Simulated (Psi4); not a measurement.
## Molecular dynamics of BH$_{3}$O$_{2}$ (part 1 of 2)

BH$_{3}$O$_{2}$, SMILES OBO, computed with BP86/STO-3G, RKS, dispersion D3(BJ) (Psi4 1.11).

The geometry comes from this level: PBE0-D4/def2-TZVP (4 decimals).

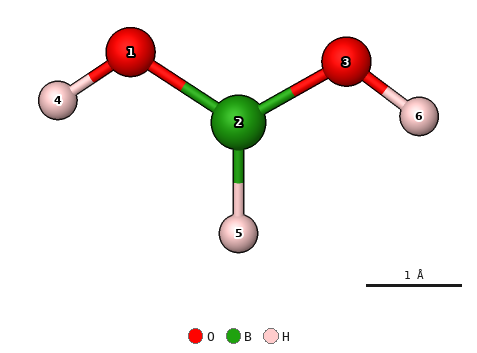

*The input geometry (ball-and-stick view, seen at a tilt; atoms are numbered from 1 in the order of the input).*

**Input file (run.py)**
```python
import numpy as np
from ase.calculators.psi4 import Psi4
from ase.io import read
from ase import units
from ase.md.velocitydistribution import MaxwellBoltzmannDistribution, Stationary
from ase.md.verlet import VelocityVerlet

mol = read('bh3o2.sdf')
calc = Psi4(atoms=mol, method='bp86-d3(bj)', basis='STO-3G', memory='1600MB', num_threads=1, charge=0, multiplicity=1, label='calc', reference='rks')
mol.calc = calc

MaxwellBoltzmannDistribution(mol, temperature_K=1000.0, rng=np.random.default_rng(797))
Stationary(mol)
dyn = VelocityVerlet(mol, 0.5 * units.fs)
def show():
    ep, ek = mol.get_potential_energy(), mol.get_kinetic_energy()
    print(f'step {dyn.nsteps:3d}  Epot {ep:14.6f}  Ekin {ek:9.6f}  Etot {ep + ek:14.6f} eV  T {mol.get_temperature():7.1f} K')
dyn.attach(show)
dyn.run(25)
```

**File bh3o2.sdf**
```

     RDKit          3D

  6  5  0  0  0  0  0  0  0  0999 V2000
   -1.1762   -0.5245   -0.2518 O   0  0  0  0  0  0  0  0  0  0  0  0
    0.0495    0.0281   -0.0729 B   0  0  0  0  0  0  0  0  0  0  0  0
    0.5806   -0.0538    1.1725 O   0  0  0  0  0  0  0  0  0  0  0  0
   -1.4947   -0.4335   -1.1506 H   0  0  0  0  0  0  0  0  0  0  0  0
    0.6378    0.5656   -0.9761 H   0  0  0  0  0  0  0  0  0  0  0  0
    1.4452    0.3541    1.2328 H   0  0  0  0  0  0  0  0  0  0  0  0
  2  1  1  0
  3  2  1  0
  4  1  1  0
  5  2  1  0
  6  3  1  0
M  END
$$$$
```

Run as:
```bash
python run.py
```

**Output**
```
gradient() will perform analytic gradient computation.

   => Loading Basis Set <=

    Name: STO-3G
    Role: ORBITAL
    Keyword: BASIS

   => BP86-D3(BJ): Empirical Dispersion <=

        s6 =       1.000000
        s8 =       3.282200
        a1 =       0.394600
        a2 =       4.851600

         ---------------------------------------------------------
                                   SCF
                              RKS Reference
                        1 Threads,   1525 MiB Core
         ---------------------------------------------------------

  ==> Geometry <==

    Molecular point group: c1
    Full point group: C1

    Geometry (in Angstrom), charge = 0, multiplicity = 1:

       Center              X                  Y                   Z               Mass
    ------------   -----------------  -----------------  -----------------  -----------------
         O           -1.045134415363    -0.376963810915    -0.523488694833    15.994914619570
         B            0.291790005165     0.325755280788    -0.433427381830    11.009305360000
         O            0.758658516634     0.090053720468     0.924522438162    15.994914619570
         H           -1.415090422085     0.081924290500    -1.408196794505     1.007825032230
         H            1.005245945145     0.313449503688    -1.365956555999     1.007825032230
         H            1.768961614402     0.599603517652     1.144142154482     1.007825032230

  Running in c1 symmetry.

  Rotational constants: A =      1.66847  B =      0.31543  C =      0.26850 [cm^-1]
  Rotational constants: A =  50019.44261  B =   9456.46034  C =   8049.45492 [MHz]
  Nuclear repulsion =   62.113487648031523

  Charge       = 0
  Multiplicity = 1
  Electrons    = 24
  Nalpha       = 12
  Nbeta        = 12

  ==> Algorithm <==

  SCF Algorithm Type is DF.
  DIIS enabled.
  MOM disabled.
  Fractional occupation disabled.
  Guess Type is SAD.
  Energy threshold   = 1.00e-08
  Density threshold  = 1.00e-08
  Integral threshold = 1.00e-12

  ==> Primary Basis <==

  Basis Set: STO-3G
    Blend: STO-3G
    Number of shells: 12
    Number of basis functions: 18
    Number of Cartesian functions: 18
    Spherical Harmonics?: true
    Max angular momentum: 1

  ==> DFT Potential <==

   => LibXC <=

    Version 7.1.2

   => Composite Functional: BP86-D3BJ2B <=

    BP86 GGA Exchange-Correlation Functional

    Deriv               =              1
    GGA                 =           TRUE
    Meta                =          FALSE

    Exchange Hybrid     =          FALSE
    MP2 Hybrid          =          FALSE

   => Exchange Functionals <=

    1.0000     XC_GGA_X_B88

   => Correlation Functionals <=

    1.0000     XC_GGA_C_P86

   => LibXC Density Thresholds  <==

    XC_GGA_C_P86:  1.00E-15
    XC_GGA_X_B88:  1.00E-15

   => Molecular Quadrature <=

    Radial Scheme          =       TREUTLER
    Pruning Scheme         =           NONE
    Nuclear Scheme         =       TREUTLER

    Blocking Scheme        =         OCTREE
    BS radius alpha        =              1
    Pruning alpha          =              1
    Radial Points          =             75
    Spherical Points       =            302
    Total Points           =         129299
    Total Blocks           =           1028
    Max Points             =            256
    Max Functions          =             18
    Weights Tolerance      =       1.00E-15

   => Loading Basis Set <=

    Name: (STO-3G AUX)
    Role: JKFIT
    Keyword: DF_BASIS_SCF

  ==> Integral Setup <==

  DFHelper Memory: AOs need 0.001 GiB; user supplied 1.056 GiB.
  SCF_SUBTYPE=INCORE selected. In-core MEM_DF algorithm will be used.
  Using in-core AOs.

  ==> MemDFJK: Density-Fitted J/K Matrices <==

    J tasked:                   Yes
    K tasked:                    No
    wK tasked:                   No
    Memory [MiB]:              1081
    Algorithm:                 Core
    Schwarz Cutoff:           1E-12
    Mask sparsity (%):       0.6173
    Fitting Condition:        1E-10

   => Auxiliary Basis Set <=

  Basis Set: (STO-3G AUX)
    Blend: DEF2-UNIVERSAL-JKFIT
    Number of shells: 93
    Number of basis functions: 283
    Number of Cartesian functions: 335
    Spherical Harmonics?: true
    Max angular momentum: 4

  Cached 100.0% of DFT collocation blocks in 0.061 [GiB].

  Minimum eigenvalue in the overlap matrix is 2.8188315779E-01.
  Reciprocal condition number of the overlap matrix is 1.4230371410E-01.
    Using symmetric orthogonalization.

  ==> Pre-Iterations <==

  SCF Guess: Superposition of Atomic Densities via on-the-fly atomic UHF (no occupation information).

   -------------------------
    Irrep   Nso     Nmo
   -------------------------
     A         18      18
   -------------------------
    Total      18      18
   -------------------------

  ==> Iterations <==

                           Total Energy        Delta E     RMS |[F,P]|

   @DF-RKS iter SAD:  -173.33650697586447   -1.73337e+02   0.00000e+00
   @DF-RKS iter   1:  -174.68696874569613   -1.35046e+00   1.31091e-02 ADIIS/DIIS
   @DF-RKS iter   2:  -174.45388519938078    2.33084e-01   3.73912e-02 ADIIS/DIIS
   @DF-RKS iter   3:  -174.72042163281290   -2.66536e-01   6.31068e-03 ADIIS/DIIS
   @DF-RKS iter   4:  -174.72630459104403   -5.88296e-03   3.35375e-03 ADIIS/DIIS
   @DF-RKS iter   5:  -174.72884789786121   -2.54331e-03   2.54759e-04 ADIIS/DIIS
   @DF-RKS iter   6:  -174.72886323492193   -1.53371e-05   6.48568e-05 DIIS
   @DF-RKS iter   7:  -174.72886410534784   -8.70426e-07   1.77834e-05 DIIS
   @DF-RKS iter   8:  -174.72886417550026   -7.01524e-08   1.67290e-06 DIIS
   @DF-RKS iter   9:  -174.72886418016770   -4.66744e-09   3.32485e-07 DIIS
   @DF-RKS iter  10:  -174.72886418019917   -3.14628e-11   9.14519e-09 DIIS
  Energy and wave function converged.

  ==> Post-Iterations <==

   Electrons on quadrature grid:
      Ntotal   =   23.9999973143 ; deviation = -2.686e-06

    Orbital Energies [Eh]
    ---------------------

    Doubly Occupied:

       1A    -18.557366     2A    -18.534514     3A     -6.311252
       4A     -0.837494     5A     -0.808866     6A     -0.399182
       7A     -0.334952     8A     -0.297636     9A     -0.211676
      10A     -0.202945    11A     -0.145426    12A     -0.110462

    Virtual:

      13A      0.070856    14A      0.149330    15A      0.237451
      16A      0.354937    17A      0.410990    18A      0.532103

    Final Occupation by Irrep:
              A
    DOCC [    12 ]
    NA   [    12 ]
    NB   [    12 ]

  @DF-RKS Final Energy:  -174.72886418019917

   => Energetics <=

    Nuclear Repulsion Energy =             62.1134876480315228
    One-Electron Energy =                -364.1321777317015176
    Two-Electron Energy =                 149.6684134609390071
    DFT Exchange-Correlation Energy =     -22.3754630912046828
    Empirical Dispersion Energy =          -0.0031244662634876
    VV10 Nonlocal Energy =                  0.0000000000000000
    Total Energy =                       -174.7288641801991673

Computation Completed

Properties will be evaluated at   0.000000,   0.000000,   0.000000 [a0]

Properties computed using the SCF density matrix

 Multipole Moments:

 ------------------------------------------------------------------------------------
     Multipole            Electronic (a.u.)      Nuclear  (a.u.)        Total (a.u.)
 ------------------------------------------------------------------------------------

 L = 1.  Multiply by 2.5417464519 to convert [e a0] to [Debye]
 Dipole X            :         -0.6936417            0.9944872            0.3008455
 Dipole Y            :         -0.0809595            0.6207240            0.5397645
 Dipole Z            :          0.8505880           -1.1128184           -0.2622304
 Magnitude           :                                                    0.6712813

 ------------------------------------------------------------------------------------

	total time  =          1 seconds =       0.02 minutes

         ------------------------------------------------------------
                                   SCF GRAD
         ------------------------------------------------------------

  ==> Geometry <==

    Molecular point group: c1
    Full point group: C1

    Geometry (in Angstrom), charge = 0, multiplicity = 1:

       Center              X                  Y                   Z               Mass
    ------------   -----------------  -----------------  -----------------  -----------------
         O           -1.045134415363    -0.376963810915    -0.523488694833    15.994914619570
         B            0.291790005165     0.325755280788    -0.433427381830    11.009305360000
         O            0.758658516634     0.090053720468     0.924522438162    15.994914619570
         H           -1.415090422085     0.081924290500    -1.408196794505     1.007825032230
         H            1.005245945145     0.313449503688    -1.365956555999     1.007825032230
         H            1.768961614402     0.599603517652     1.144142154482     1.007825032230

  Nuclear repulsion =   62.113487648031523

  ==> Basis Set <==

  Basis Set: STO-3G
    Blend: STO-3G
    Number of shells: 12
    Number of basis functions: 18
    Number of Cartesian functions: 18
    Spherical Harmonics?: true
    Max angular momentum: 1

  ==> DFJKGrad: Density-Fitted SCF Gradients <==

    Gradient:                    1
    J tasked:                  Yes
    K tasked:                   No
    wK tasked:                  No
    Integrals threads:           1
    Memory [MiB]:             1144
    Schwarz Cutoff:          1E-12
    Fitting Condition:       1E-10

   => Auxiliary Basis Set <=

  Basis Set: (STO-3G AUX)
    Blend: DEF2-UNIVERSAL-JKFIT
    Number of shells: 93
    Number of basis functions: 283
    Number of Cartesian functions: 335
    Spherical Harmonics?: true
    Max angular momentum: 4

  ==> DFT Potential <==

   => LibXC <=

    Version 7.1.2

   => Composite Functional: BP86-D3BJ2B <=

    BP86 GGA Exchange-Correlation Functional

    Deriv               =              1
    GGA                 =           TRUE
    Meta                =          FALSE

    Exchange Hybrid     =          FALSE
    MP2 Hybrid          =          FALSE

   => Exchange Functionals <=

    1.0000     XC_GGA_X_B88

   => Correlation Functionals <=

    1.0000     XC_GGA_C_P86

   => LibXC Density Thresholds  <==

    XC_GGA_C_P86:  1.00E-15
    XC_GGA_X_B88:  1.00E-15

   => Molecular Quadrature <=

    Radial Scheme          =       TREUTLER
    Pruning Scheme         =           NONE
    Nuclear Scheme         =       TREUTLER

    Blocking Scheme        =         OCTREE
    BS radius alpha        =              1
    Pruning alpha          =              1
    Radial Points          =             75
    Spherical Points       =            302
    Total Points           =         129299
    Total Blocks           =           1028
    Max Points             =            256
    Max Functions          =             18
    Weights Tolerance      =       1.00E-15

  -Total Gradient:
     Atom            X                  Y                   Z
    ------   -----------------  -----------------  -----------------
       1       -0.040095943721    -0.058918698611     0.014733675628
       2        0.026853680477     0.081160427722    -0.051659210403
       3       -0.041974302506    -0.049471317204     0.013048199482
       4       -0.005932436475     0.018169132319    -0.011783741421
       5       -0.001641046056    -0.024817905106     0.007710021702
       6        0.062925938878     0.033782926338     0.027861547228

	total time  =          1 seconds =       0.02 minutes
```

**Trajectory as extended XYZ (Å, eV, eV/Å), 26 frames, from step=0 to step=25**
```
6
Properties=species:S:1:pos:R:3:forces:R:3 step=0 energy=-4755.51994
O    -1.1762   -0.5245   -0.2518    0.0196  -1.0812   3.9628
B     0.0495    0.0281   -0.0729    1.1116   1.0154  -1.7043
O     0.5806   -0.0538    1.1725   -3.3855  -1.9933   1.2023
H    -1.4947   -0.4335   -1.1506   -0.8985   0.5415  -3.5706
H     0.6378    0.5656   -0.9761   -0.1717  -0.1570   0.2633
H     1.4452    0.3541    1.2328    3.3219   1.6722  -0.1496
6
Properties=species:S:1:pos:R:3:forces:R:3 step=1 energy=-4755.53248
O    -1.1796   -0.5276   -0.2542    0.7956  -0.9416   4.8979
B     0.0518    0.0379   -0.0733    0.7987   0.5427  -1.8304
O     0.5814   -0.0559    1.1726   -2.0133  -1.2586   1.3433
H    -1.5163   -0.4235   -1.1331   -1.1691   0.6900  -4.3177
H     0.6532    0.5233   -0.9934   -0.1709   0.0276   0.2680
H     1.4673    0.3611    1.2734    1.7542   0.9414  -0.3568
6
Properties=species:S:1:pos:R:3:forces:R:3 step=2 energy=-4755.53502
O    -1.1829   -0.5308   -0.2558    1.1889  -0.7611   4.9911
B     0.0543    0.0479   -0.0740    0.5523   0.1227  -1.9826
O     0.5819   -0.0582    1.1728   -0.5846  -0.5071   1.6187
H    -1.5408   -0.4118   -1.1259   -1.1361   0.7599  -4.2314
H     0.6682    0.4810   -1.0100   -0.1777   0.1949   0.2904
H     1.4935    0.3704    1.3132    0.1501   0.1959  -0.6816
6
Properties=species:S:1:pos:R:3:forces:R:3 step=3 energy=-4755.51304
O    -1.1861   -0.5341   -0.2567    1.1598  -0.5038   4.2979
B     0.0570    0.0578   -0.0752    0.3793  -0.2478  -2.1328
O     0.5824   -0.0605    1.1733    0.5982   0.1282   1.9298
H    -1.5679   -0.3983   -1.1288   -0.7611   0.7130  -3.3742
H     0.6827    0.4392   -1.0260   -0.1946   0.3457   0.3336
H     1.5201    0.3801    1.3514   -1.1899  -0.4269  -1.0497
```

The Psi4 run behind this (6 atoms in its input) took 31 s of wall time on one thread of AMD EPYC 9R45 (Zen 5). The host was shared with other jobs.
